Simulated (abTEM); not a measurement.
# PdSb along [210]: contrast against defocus

PdSb in the hexagonal space group P6₃/mmc, a = 3.440 Å and c = 8.009 Å. Simulated picture (abTEM, multislice) for a parallel beam of 200 keV electrons through 18 Å of crystal, with a spherical aberration of 10 µm and a 35 mrad aperture. Underfocus counts as positive. On the right, the intensity at the marked columns in five pictures at separate settings of the focus.

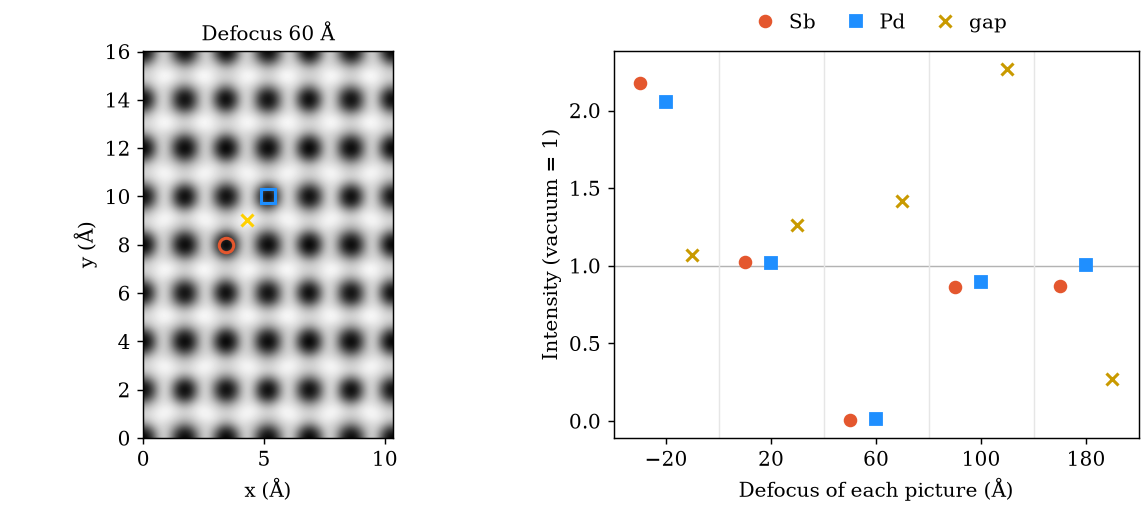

The Sb column is dark at a defocus of 60 Å (0.00 of the vacuum level) and bright at −20 Å (2.18). So a spot's brightness alone doesn't tell whether an atom sits there. In the picture shown, the darkest of these places is the Sb column (0.00) and the brightest the gap (1.42). The run says nothing on whether this crystal structure is the stable one.

The run (abTEM, HRTEM image, SbPd) took 9 s on 1 thread of Arm Neoverse N1, shared host.
